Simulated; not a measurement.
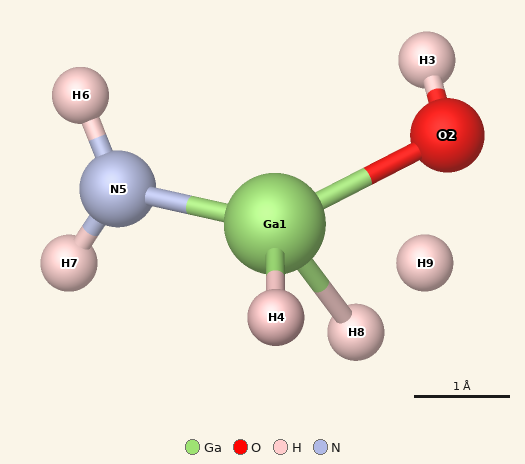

**Figure 1.** The structure as given in the input (ball-and-stick view, seen at a tilt; atoms are numbered from 1 in the order of the input). Sticks mark near contacts.

## GaNH6O: geometry relaxation

The run: geometry relaxation of GaNH6O. Method and program: RHF/def2-SVP.

The input holds or restrains some coordinates. It belongs to a series of runs on one base structure; here: pulled along the bonds that form and break, towards end B. Figures and captions count atoms from 1; the log counts them from 0 in places.

### The input
```yaml
crystal:
  periodic: [false, false, false]
  atoms:
    - { symbol: Ga, position_ang: [0.0, 0.0, 0.0] }
    - { symbol: O, position_ang: [0.0, 0.0, 2.14] }
    - { symbol: H, position_ang: [-0.9095, -0.2814, 2.4771] }
    - { symbol: H, position_ang: [1.3596, 0.0, -0.785] }
    - { symbol: "N", position_ang: [-1.6714, 0.0, -0.965] }
    - { symbol: H, position_ang: [-2.3403, -0.8164, -0.8664] }
    - { symbol: H, position_ang: [-1.9204, 0.8164, -1.5936] }
    - { symbol: H, position_ang: [0.0838, 1.7726, 0.5897] }
    - { symbol: H, position_ang: [0.0648, 1.3714, 1.5381] }
basis:
  gaussian: { orbitals: def2-SVP }
hamiltonian:
  xc: hf
relax:
  f_tol: 0.15
  max_steps: 25
  restrain:
    - { distance: [0, 7], at: 1.57, k: 30.0 }
    - { distance: [8, 1], at: 1.01, k: 30.0 }
    - { distance: [0, 1], at: 2.99, k: 30.0 }
    - { distance: [8, 7], at: 1.86, k: 30.0 }
```

Machine: 1 thread of Arm Neoverse V1, 24 GiB of memory available, shared host.

Command:
```bash
dft run input.yaml --threads 1 --pin off --max-ram 2048MiB --backend cpu --events-out ev --progress --plain --runs-dir out
```

### What the program printed
```
The last accepted step is kept in [file] (removed where the run ends without a failure and the disk answers)
Engine: dft, aarch64-unknown-linux-gnu
Functional definition: HF
  exchange = exact_x
  correlation = 0
970 factors; integrals over basis functions are off by at most 2.5e-4 eV
mean field evaluation 1: about -55931.3811 eV, gradient 4.6e1 eV
mean field evaluation 2: about -55931.4151 eV, gradient 4.6e1 eV
mean field evaluation 4: about -55935.9259 eV, gradient 3.3e0 eV
mean field evaluation 8: about -55935.9702 eV, gradient 2.8e-1 eV
mean field -55935.97064868 eV, -2055.6090065764 hartree, gradient 1.7e-5 eV, S^2 0.000000; 0 other end points of the search recorded, 0 dependent functions left out
the calculation of the forces begins
reference -55935.97064868 eV, -2055.6090065764 hartree; 26, 26 occupied and 64, 64 virtual orbitals, 970 factors
relax step   1: F+E_penalty+E_count = -55935.97064868 eV  Δ(F+E_penalty+E_count) = +0.000e0 eV  max|allowed force component| = 2.825e0 eV/Å  E_restraint = 26.11022996 eV  max|allowed force component, restraints' pulls added| = 2.641e1 eV/Å  Δτ_max = 0.0000 Å  (36 SCF iters, accepted)
  distance Ga 0 - H 7 = 1.8700 Å
  distance H 8 - O 1 = 1.4991 Å
  distance Ga 0 - O 1 = 2.1400 Å
  distance H 8 - H 7 = 1.0299 Å
these checks for a lower state are left out or cut short: starts, cluster_reference, orbital_swaps, neighbouring_geometries, increment
970 factors; integrals over basis functions are off by at most 3.5e-4 eV
mean field evaluation 16: about -55935.8101 eV, gradient 1.1e-2 eV
mean field -55935.81014929 eV, -2055.6031083326 hartree, gradient 6.5e-5 eV, S^2 0.000000; 0 other end points of the search recorded, 0 dependent functions left out
[... from here on the field's lines of each further geometry are left out, up to the last ...]
relax step   2: F+E_penalty+E_count = -55935.81014929 eV  Δ(F+E_penalty+E_count) = +1.605e-1 eV  max|allowed force component| = 3.535e0 eV/Å  E_restraint = 11.74399600 eV  max|allowed force component, restraints' pulls added| = 1.915e1 eV/Å  Δτ_max = 0.1950 Å  (34 SCF iters, accepted)
relax step   3: F+E_penalty+E_count = -55936.87254724 eV  Δ(F+E_penalty+E_count) = -1.062e0 eV  max|allowed force component| = 4.140e0 eV/Å  E_restraint = 3.70525338 eV  max|allowed force component, restraints' pulls added| = 1.053e1 eV/Å  Δτ_max = 0.1949 Å  (32 SCF iters, accepted)
relax step   4: F+E_penalty+E_count = -55937.75354873 eV  Δ(F+E_penalty+E_count) = -8.810e-1 eV  max|allowed force component| = 1.387e0 eV/Å  E_restraint = 0.37544617 eV  max|allowed force component, restraints' pulls added| = 4.908e0 eV/Å  Δτ_max = 0.1945 Å  (31 SCF iters, accepted)
relax step   5: F+E_penalty+E_count = -55938.09852937 eV  Δ(F+E_penalty+E_count) = -3.450e-1 eV  max|allowed force component| = 1.015e0 eV/Å  E_restraint = 0.03855660 eV  max|allowed force component, restraints' pulls added| = 7.835e-1 eV/Å  Δτ_max = 0.1946 Å  (30 SCF iters, accepted)
relax step   6: F+E_penalty+E_count = -55938.30022116 eV  Δ(F+E_penalty+E_count) = -2.017e-1 eV  max|allowed force component| = 1.208e0 eV/Å  E_restraint = 0.02793594 eV  max|allowed force component, restraints' pulls added| = 8.765e-1 eV/Å  Δτ_max = 0.1947 Å  (31 SCF iters, accepted)
relax step   7: F+E_penalty+E_count = -55938.44790136 eV  Δ(F+E_penalty+E_count) = -1.477e-1 eV  max|allowed force component| = 1.213e0 eV/Å  E_restraint = 0.02829674 eV  max|allowed force component, restraints' pulls added| = 5.268e-1 eV/Å  Δτ_max = 0.2000 Å  (30 SCF iters, accepted)
relax step   8: F+E_penalty+E_count = -55938.53673202 eV  Δ(F+E_penalty+E_count) = -8.883e-2 eV  max|allowed force component| = 1.177e0 eV/Å  E_restraint = 0.02737514 eV  max|allowed force component, restraints' pulls added| = 3.936e-1 eV/Å  Δτ_max = 0.2000 Å  (30 SCF iters, accepted)
relax step   9: F+E_penalty+E_count = -55938.57112209 eV  Δ(F+E_penalty+E_count) = -3.439e-2 eV  max|allowed force component| = 1.165e0 eV/Å  E_restraint = 0.02655558 eV  max|allowed force component, restraints' pulls added| = 1.624e-1 eV/Å  Δτ_max = 0.2000 Å  (30 SCF iters, accepted)
relax step  10: F+E_penalty+E_count = -55938.57551934 eV  Δ(F+E_penalty+E_count) = -4.397e-3 eV  max|allowed force component| = 1.183e0 eV/Å  E_restraint = 0.02542547 eV  max|allowed force component, restraints' pulls added| = 3.374e-1 eV/Å  Δτ_max = 0.0597 Å  (31 SCF iters, accepted)
the calculation of the forces begins
reference -55938.57846388 eV, -2055.7048420173 hartree; 26, 26 occupied and 64, 64 virtual orbitals, 970 factors
relax step  11: F+E_penalty+E_count = -55938.57846388 eV  Δ(F+E_penalty+E_count) = -2.945e-3 eV  max|allowed force component| = 1.195e0 eV/Å  E_restraint = 0.02570548 eV  max|allowed force component, restraints' pulls added| = 6.050e-2 eV/Å  Δτ_max = 0.0941 Å  (30 SCF iters, accepted)
  distance Ga 0 - H 7 = 1.5734 Å
  distance H 8 - O 1 = 0.9710 Å
  distance Ga 0 - O 1 = 2.9835 Å
  distance H 8 - H 7 = 1.8719 Å
970 factors; integrals over basis functions are off by at most 9.2e-4 eV
mean field evaluation 96: about -55938.5785 eV, gradient 2.6e-5 eV
```

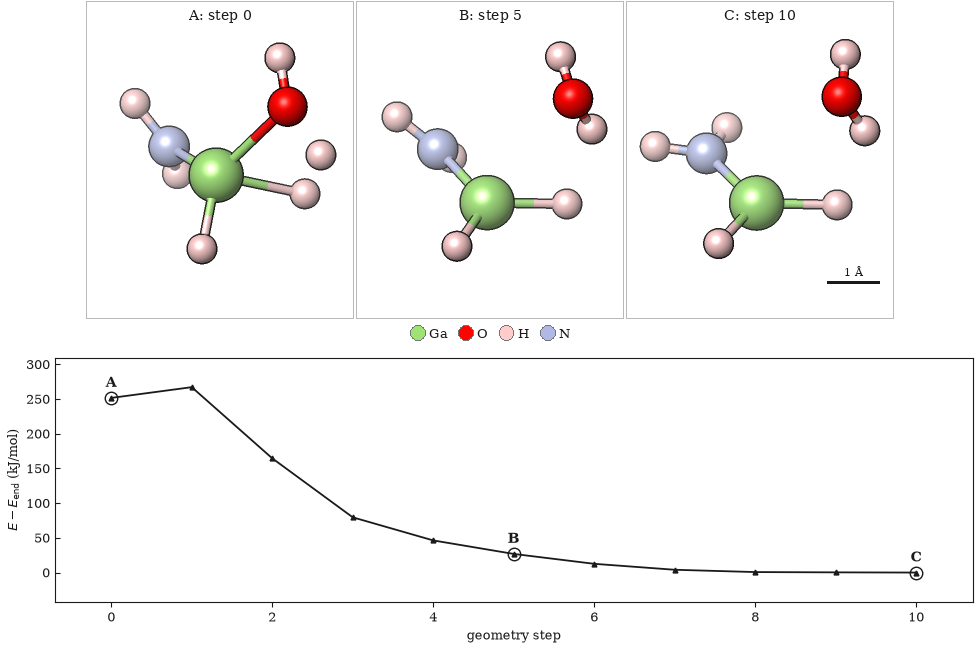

**Figure 2.** Frames of the restrained relaxation (ball-and-stick view, seen at a tilt) above the curves, on which the letters mark them (the first geometry is step 0 here and step 1 in the log).

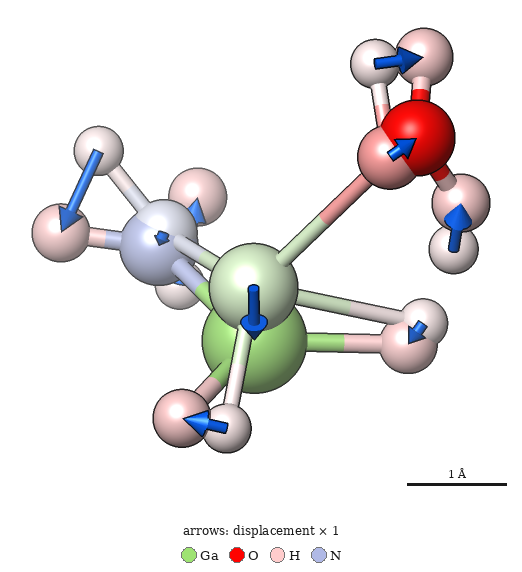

**Figure 3.** Start (faint) and end (solid) with the displacements as blue arrows, at true length (ball-and-stick view, seen at a tilt). The two geometries are laid on each other by the best rigid fit. After 10 geometry steps the energy has fallen by 251.6 kJ/mol. The largest force component goes from 2.8 to 1.2 eV/Å. The largest moves after the best rigid fit, 0.91 Å, are those of H6 and H7. By element the largest moves are H 0.91 Å, Ga 0.69 Å, O 0.34 Å, N 0.15 Å. Among the contacts that change: Ga1–O2 2.140 → 2.984 Å, O2–H9 1.499 → 0.971 Å, Ga1–H8 1.870 → 1.573 Å, Ga1–N5 1.930 → 1.818 Å. New bonds form: O2–H9 (1.50 → 0.97 Å). Bonds break: Ga1–O2 (2.14 → 2.98 Å). Among the angles that change: H4–Ga1–H8 96.8° → 124.0°, N5–Ga1–H8 101.3° → 116.1°, H6–N5–H7 120.0° → 111.0°. (Atoms are counted from 1 in the order of the input.)

```
mean field -55938.57846388 eV, -2055.7048420173 hartree, gradient 2.0e-5 eV, S^2 0.000000; 1 other end points of the search recorded, 0 dependent functions left out
the calculation of the forces begins
reference -55938.57846388 eV, -2055.7048420173 hartree; 26, 26 occupied and 64, 64 virtual orbitals, 970 factors
Total energy: -55938.57846388 eV, -2055.7048420173 hartree
Atom 0 at     0.067534     0.441464    -0.521847 Å, force    -0.079221    -0.131677     0.145277 eV/Å
Atom 1 at    -0.089308     0.144374     2.442686 Å, force     0.189767     1.095506    -0.628576 eV/Å
Atom 2 at    -0.974325     0.153563     2.777873 Å, force     0.024103    -0.003080    -0.007918 eV/Å
Atom 3 at     1.281215    -0.443918    -0.956331 Å, force     0.011154    -0.002378    -0.012222 eV/Å
Atom 4 at    -1.606292     0.024016    -1.097000 Å, force     0.031068     0.008611    -0.007834 eV/Å
Atom 5 at    -1.836570    -0.793749    -1.625957 Å, force     0.001465    -0.000561    -0.010595 eV/Å
Atom 6 at    -2.425780     0.560308    -0.892084 Å, force    -0.012248     0.003357    -0.007140 eV/Å
Atom 7 at     0.196867     1.749341     0.343282 Å, force     0.054931     0.225047    -0.259703 eV/Å
Atom 8 at     0.053259     1.027201     2.064278 Å, force    -0.221020    -1.194825     0.788710 eV/Å
Dipole moment:    -0.450369     0.200979    -0.007883 e Å
```

### Trajectory as extended XYZ (Å, eV, eV/Å), 11 frames, from step=1 to step=11
```
9
Properties=species:S:1:pos:R:3:forces:R:3 step=1 energy=-55935.97065
Ga    0.0000    0.0000    0.0000   -1.2196   1.1017   0.7385
O     0.0000    0.0000    2.1400   -2.8254  -0.9383  -1.5503
H    -0.9095   -0.2814    2.4771    2.7485   0.9123  -0.8109
H     1.3596    0.0000   -0.7850    0.0019  -0.5111   0.3965
N    -1.6714    0.0000   -0.9650    0.0587  -0.6352   0.5866
H    -2.3403   -0.8164   -0.8664    1.1612   2.3908  -0.6964
H    -1.9204    0.8164   -1.5936    0.1839  -2.2698   1.4419
H     0.0838    1.7726    0.5897    0.0452  -0.0224   2.3104
H     0.0648    1.3714    1.5381   -0.1544  -0.0279  -2.4162
9
Properties=species:S:1:pos:R:3:forces:R:3 step=2 energy=-55935.81015
Ga   -0.0029    0.0746   -0.1237   -0.9136   2.3660   0.5024
O    -0.0072    0.0657    2.2553   -0.9845   2.0894  -2.8210
H    -0.9001   -0.2771    2.4774    1.4540   1.2299  -0.2063
H     1.3669   -0.0047   -0.7875    0.6509  -0.9607   0.0163
N    -1.6751   -0.0017   -0.9661   -0.1387  -0.7832   0.3973
H    -2.3334   -0.8000   -0.8715    0.7907   1.7231  -0.6901
H    -1.9221    0.7988   -1.5843   -0.0490  -1.6433   1.0976
H     0.0840    1.7661    0.4523   -0.0327  -0.4858   0.8774
H     0.0565    1.2410    1.6828   -0.7771  -3.5353   0.8264
9
Properties=species:S:1:pos:R:3:forces:R:3 step=3 energy=-55936.87255
Ga   -0.0051    0.1569   -0.2485   -0.4444   2.7319   0.3869
O    -0.0047    0.1353    2.3423   -0.4824   2.3892  -2.5002
H    -0.8909   -0.2584    2.4788    1.2780   1.5495  -0.2652
H     1.3803   -0.0201   -0.7910    1.0648  -1.2611  -0.2377
N    -1.6797   -0.0081   -0.9663   -0.2934  -0.5634   0.0751
H    -2.3283   -0.7886   -0.8785    0.3675   0.9872  -0.6524
H    -1.9252    0.7841   -1.5742   -0.3294  -1.1907   0.8014
H     0.0827    1.7513    0.3465   -0.1284  -0.5021  -0.0304
H     0.0375    1.1100    1.8258   -1.0323  -4.1405   2.4225
9
Properties=species:S:1:pos:R:3:forces:R:3 step=4 energy=-55937.75355
Ga   -0.0011    0.2826   -0.3969    0.4421   1.3875   0.3906
O     0.0025    0.1803    2.4485   -0.3937  -0.9818  -0.2578
H    -0.8754   -0.2173    2.4787    0.8058   0.9846  -0.0741
H     1.4247   -0.0744   -0.8063    0.4712  -1.0507  -0.2075
N    -1.6898   -0.0168   -0.9736    0.1480  -0.0554  -0.0153
H    -2.3244   -0.7843   -0.8960   -0.0449   0.1498  -0.5111
H    -1.9523    0.7632   -1.5611   -0.7388  -0.5794   0.3039
H     0.0776    1.7297    0.2779   -0.1274   0.2182  -0.0337
H     0.0049    0.9996    1.9635   -0.5623  -0.0728   0.4051
9
Properties=species:S:1:pos:R:3:forces:R:3 step=5 energy=-55938.09853
Ga    0.0413    0.4353   -0.5099    0.6907  -0.3603   0.5303
O     0.0007    0.1350    2.4467   -0.3219   0.4673  -0.6715
H    -0.9015   -0.1669    2.5427    0.5059   0.4827  -0.0724
H     1.4692   -0.2472   -0.8406   -0.7835   0.0462   0.0199
N    -1.6769   -0.0119   -0.9920    0.4398   0.7134  -0.2050
H    -2.2457   -0.8343   -0.9416    0.1834   0.0980  -0.3730
H    -2.0758    0.7598   -1.5152   -0.5122  -0.6920   0.3907
H     0.0699    1.7880    0.3234    0.0708   0.2601  -0.4406
H    -0.0146    1.0047    2.0215   -0.2730  -1.0155   0.8216
9
Properties=species:S:1:pos:R:3:forces:R:3 step=6 energy=-55938.30022
Ga    0.0647    0.4540   -0.5094    0.0881  -0.4026   0.2864
O    -0.0096    0.1370    2.4540   -0.2371   0.9350  -0.8273
H    -0.9169   -0.1088    2.6026    0.2879   0.2248  -0.0435
H     1.3908   -0.3126   -0.8718   -0.1957  -0.0681   0.0184
N    -1.6406   -0.0068   -1.0139   -0.1807   0.6344  -0.2055
H    -2.1277   -0.8871   -1.0872    0.3545   0.4312  -0.2602
H    -2.1722    0.7840   -1.3762   -0.0722  -0.8765   0.4319
H     0.1058    1.7959    0.3182    0.0706   0.3294  -0.3608
H    -0.0277    1.0069    2.0185   -0.1154  -1.2076   0.9607
9
Properties=species:S:1:pos:R:3:forces:R:3 step=7 energy=-55938.44790
Ga    0.0796    0.4466   -0.5201    0.0002  -0.2750   0.2627
O    -0.0282    0.1529    2.4430   -0.1769   1.0416  -0.7718
H    -0.9309   -0.0618    2.6428    0.1616   0.0988  -0.0316
H     1.3673   -0.3665   -0.9002   -0.1411  -0.0630   0.0094
N    -1.6333    0.0025   -0.9918   -0.2196   0.3232  -0.1699
H    -2.0231   -0.8867   -1.2577    0.2656   0.3055  -0.1088
H    -2.2620    0.7645   -1.2138    0.0676  -0.5268   0.2609
H     0.1504    1.7829    0.3123    0.0699   0.3083  -0.3596
H    -0.0531    1.0283    2.0202   -0.0274  -1.2126   0.9087
9
Properties=species:S:1:pos:R:3:forces:R:3 step=8 energy=-55938.53673
Ga    0.0806    0.4593   -0.5174    0.0363  -0.2850   0.1785
O    -0.0565    0.1558    2.4439   -0.0145   1.0845  -0.7675
H    -0.9681    0.0081    2.6553    0.0606   0.0274  -0.0070
H     1.3156   -0.4130   -0.9274   -0.0459  -0.0124   0.0115
N    -1.6165    0.0011   -0.9990   -0.2793   0.2691  -0.1168
H    -1.9167   -0.8645   -1.4123    0.1327   0.2299   0.0009
H    -2.3443    0.6992   -1.0435    0.1528  -0.3936   0.0999
H     0.2006    1.7882    0.3179    0.0299   0.2568  -0.3119
H    -0.0282    1.0284    2.0173   -0.0726  -1.1768   0.9124
9
Properties=species:S:1:pos:R:3:forces:R:3 step=9 energy=-55938.57112
Ga    0.0870    0.4302   -0.5198   -0.0614  -0.0569   0.2158
O    -0.0602    0.1826    2.4474    0.0163   1.0646  -0.7315
H    -0.9691    0.0467    2.6731    0.0140   0.0097   0.0216
H     1.3096   -0.4619   -0.9171   -0.0558  -0.0027  -0.0450
N    -1.6094    0.0184   -1.0330   -0.0671   0.0692  -0.0354
H    -1.8595   -0.7845   -1.5751   -0.0340  -0.0183  -0.0056
H    -2.4066    0.6097   -0.8759    0.1624  -0.1233  -0.0302
H     0.2017    1.7641    0.3081    0.0836   0.2226  -0.2492
H    -0.0269    1.0575    2.0272   -0.0579  -1.1650   0.8596
9
Properties=species:S:1:pos:R:3:forces:R:3 step=10 energy=-55938.57552
Ga    0.0792    0.4329   -0.5148    0.0340  -0.0967   0.0996
O    -0.0713    0.1817    2.4566    0.0482   1.0674  -0.6878
H    -0.9748    0.0804    2.7188    0.0116   0.0069   0.0223
H     1.2826   -0.4599   -0.9703   -0.0208   0.0088   0.0183
N    -1.6031    0.0266   -1.0682    0.1294  -0.3374  -0.1710
H    -1.8447   -0.7912   -1.6005    0.0513   0.1822   0.1120
H    -2.4101    0.5771   -0.8744   -0.2151   0.1359   0.0412
H     0.2240    1.7507    0.3315    0.0480   0.2158  -0.2506
H    -0.0153    1.0643    2.0562   -0.0867  -1.1827   0.8160
9
Properties=species:S:1:pos:R:3:forces:R:3 step=11 energy=-55938.57846
Ga    0.0675    0.4415   -0.5218   -0.0792  -0.1317   0.1453
O    -0.0893    0.1444    2.4427    0.1898   1.0955  -0.6286
H    -0.9743    0.1536    2.7779    0.0241  -0.0031  -0.0079
H     1.2812   -0.4439   -0.9563    0.0112  -0.0024  -0.0122
N    -1.6063    0.0240   -1.0970    0.0311   0.0086  -0.0078
H    -1.8366   -0.7937   -1.6260    0.0015  -0.0006  -0.0106
H    -2.4258    0.5603   -0.8921   -0.0122   0.0034  -0.0071
H     0.1969    1.7493    0.3433    0.0549   0.2250  -0.2597
H     0.0533    1.0272    2.0643   -0.2210  -1.1948   0.7887
```

### Summary

- outcome: converged under the restraints of the input
- total energy: −55938.5785 eV
- mean-field energy: −55938.5785 eV
- largest force (length of the vector) at the end, held atoms and coordinates included: 1.449 eV/Å
- wall time: 23 s
- peak memory: 0.17 GiB
